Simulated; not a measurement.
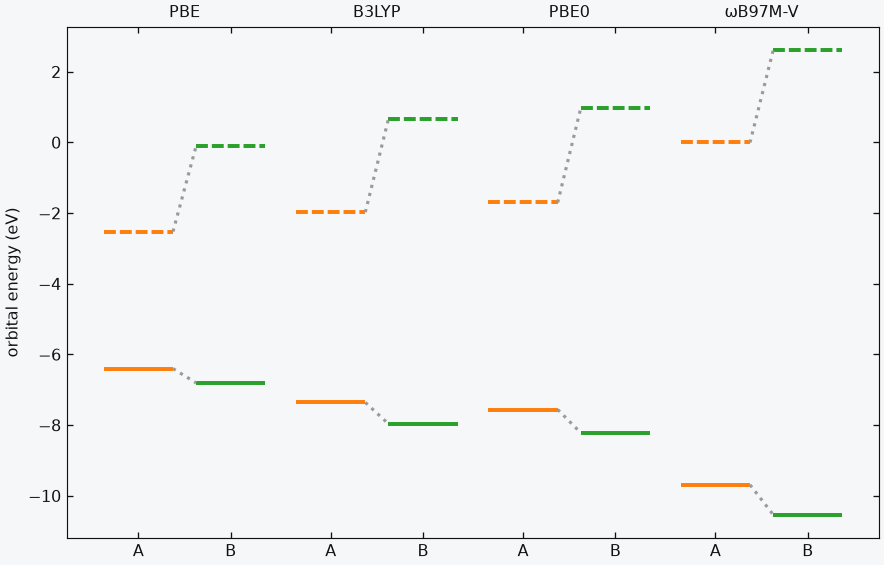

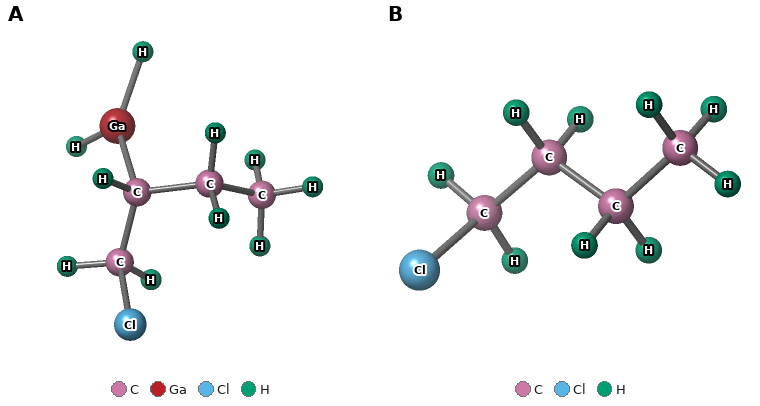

One change: A, C₄H₁₀ClGa (SMILES CC[C@@H]([GaH2])CCl), becomes B, C₄H₉Cl (SMILES CCCCCl). GaH₂ on C is replaced by H. HOMO (solid) and LUMO (dashed) computed in def2-TZVPP at PBE0-D4/def2-TZVP geometries, both minima by their frequencies, gas phase. Empty levels above zero depend strongly on the basis.

> What does the change do to HOMO and LUMO?

PBE: the HOMO falls by 0.41 eV, the LUMO rises by 2.42 eV, and the separation goes from 3.88 to 6.70 eV. B3LYP: the HOMO falls by 0.61 eV, the LUMO rises by 2.63 eV, and the separation goes from 5.39 to 8.62 eV. PBE0: the HOMO falls by 0.66 eV, the LUMO rises by 2.67 eV, and the separation goes from 5.86 to 9.19 eV. ωB97M-V: the HOMO falls by 0.84 eV, the LUMO rises by 2.60 eV, and the separation goes from 9.69 to 13.13 eV.

> Do the functionals agree on the effect?

They agree on the direction for both levels; the HOMO shift lies between −0.84 and −0.41 eV and the LUMO shift between 2.42 and 2.67 eV, while the separations themselves differ by up to 6.4 eV between functionals.

Note: one conformer of each flexible molecule.
